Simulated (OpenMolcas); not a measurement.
**[HS2O2]− (SMILES O=[SH](=O)[S-]): B97-1/MINI (RICD fitting, PCM chloroform)**

What is the vertical ionisation energy of [HS2O2]− at B97-1/MINI (RICD fitting, PCM chloroform)? 

The calculation is run with OpenMolcas 26.06.

4 further runs of the same task are left out: 1 that didn't finish, 3 set aside as unsound or not needed.

**1. The structure to begin with**

The species is [HS2O2]− (5 atoms), meant as a singlet with charge -1. SMILES: `O=[SH](=O)[S-]`. Geometry: relaxed at GFN2-xTB.

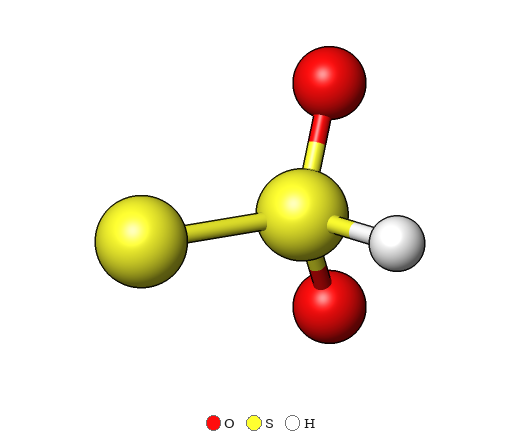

The structure, seen from a chosen angle (oxygen red, sulfur yellow, hydrogen white).

**2. The energy at B97-1/MINI (RICD fitting, PCM chloroform)**

Input file job.input:

```
&GATEWAY
 BasLib = $CurrDir
 BasisSet
 O.MINI....
 O1 0.161440 -1.047240 1.089440 angstrom
 O3 0.847130 -0.418480 -1.190170 angstrom
 End of Basis
 BasisSet
 S.MINI....
 S2 0.051440 -0.105630 -0.013650 angstrom
 S4 -1.765530 0.499090 -0.393970 angstrom
 End of Basis
 BasisSet
 H.MINI....
 H5 0.705520 1.072270 0.508360 angstrom
 End of Basis
 RICD
 RF-Input
 PCM-Model
 Solvent=chloroform
 End of RF-Input

&SEWARD

&SCF
 Charge = -1
 KSDFT = HYB_GGA_XC_B97_1
 PrOrbitals = 1
```

The basis set MINI is read from a file made from the Basis Set Exchange's data (not shown).

Launch:

```
$ export MOLCAS_MEM=1860
$ pymolcas job.input > job.log
```

The program printed (excerpt; [...] marks lines left out):

```text
--- Start Module: gateway ---
[...]
--- Stop Module: gateway /rc=_RC_ALL_IS_WELL_ ---
--- Start Module: seward ---
[...]
      Basis functions           29
--- Stop Module: seward /rc=_RC_ALL_IS_WELL_ ---
--- Start Module: scf ---
[...]
       Convergence after  15 Iterations
[...]
::    Total KS-DFT energy                            -941.9816873951
[...]
      Total spin, S                                     0.0000000000
[...]
      Total electronic charge=   50.000000
      Total            charge=   -1.000000
[...]
      Dipole Moment (debye):
      Origin of the operator (angstrom)=   -0.3916   -0.1009   -0.1458
                   X=  1.2770E+00               Y=  4.7136E-01               Z=  5.1490E-01           Total=  1.4554E+00
      Center of Charge (angstrom)
[...]
--- Stop Module: scf /rc=_RC_ALL_IS_WELL_ ---
[...]
```

It took 5.7 s on 1 thread of Intel Xeon Platinum 8259CL at 2.50GHz (Skylake/Cascade Lake), shared host; peak memory 0.26 GiB.

**3. Doublet neutral HS2O2, same level**

job.input, as its differences from that of step 2:

```diff
@@ -1,3 +1,5 @@
+* HO2S2 Kohn-Sham DFT
+
 &GATEWAY
- BasLib = $CurrDir
+ BasLib=$CurrDir
  BasisSet
@@ -25,4 +27,5 @@
 &SCF
- Charge = -1
- KSDFT = HYB_GGA_XC_B97_1
- PrOrbitals = 1
+ UHF
+ Spin=2
+ KSDFT=HYB_GGA_XC_B97_1
+ PrOrbitals=1
```

The basis set MINI is read from a file made from the Basis Set Exchange's data (not shown).

Launch:

```
$ export MOLCAS_MEM=1860
$ pymolcas job.input > job.log
```

The program printed (excerpt; [...] marks lines left out):

```text
--- Start Module: gateway ---
[...]
--- Stop Module: gateway /rc=_RC_ALL_IS_WELL_ ---
--- Start Module: seward ---
[...]
      Basis functions           29
--- Stop Module: seward /rc=_RC_ALL_IS_WELL_ ---
--- Start Module: scf ---
[...]
       Convergence after  47 Iterations
[...]
::    Total KS-DFT energy                            -941.7882563831
[...]
      Total spin, S                                     0.5018494500
[...]
      Total electronic charge=   49.000000
      Total            charge=   -0.000000
[...]
      Dipole Moment (debye):
      Origin of the operator (angstrom)=   -0.3916   -0.1009   -0.1458
                   X= -1.9108E-02               Y=  1.9059E+00               Z=  5.1999E-01           Total=  1.9757E+00
      Quadrupole Moment (debye*angstrom):
[...]
--- Stop Module: scf /rc=_RC_ALL_IS_WELL_ ---
[...]
```

It took 16 s on 1 thread of Intel Xeon Platinum 8259CL at 2.50GHz (Skylake/Cascade Lake), shared host; peak memory 0.26 GiB.

**4. What came out**

Level: B97-1/MINI (RICD fitting, PCM chloroform).

| quantity | value |
| --- | --- |
| singlet [HS2O2]−: total energy | -941.98169 Eh |
| singlet [HS2O2]−: HOMO energy | -4.10 eV |
| singlet [HS2O2]−: LUMO energy | 1.99 eV |
| singlet [HS2O2]−: HOMO–LUMO gap (to an unbound level, set by the basis) | 6.09 eV |
| doublet neutral HS2O2: total energy | -941.78826 Eh |
| doublet neutral HS2O2: dipole moment | 1.98 D |
| doublet neutral HS2O2: HOMO energy (highest over α and β) | -8.46 eV |
| doublet neutral HS2O2: LUMO energy (lowest over α and β) | -6.37 eV |
| doublet neutral HS2O2: ⟨S²⟩ | 0.754 |
| vertical detachment energy (to the doublet neutral) | 5.264 eV |

In words: The vertical ionisation energy comes to 5.26 eV (508 kJ/mol). The continuum is in equilibrium with both charges, so this lies below a true vertical value in solution, where the slow polarisation stays frozen. The negative HOMO energy of the first species, 4.10 eV, lies 1.17 eV below that difference. In a minimal basis such a difference can be off by several eV, whatever the method. Mulliken charges (singlet [HS2O2]−) run from -0.66 on O3 to +0.98 on S2; they depend strongly on the basis. Mulliken charges (doublet neutral HS2O2) run from -0.52 on O3 to +1.02 on S2.
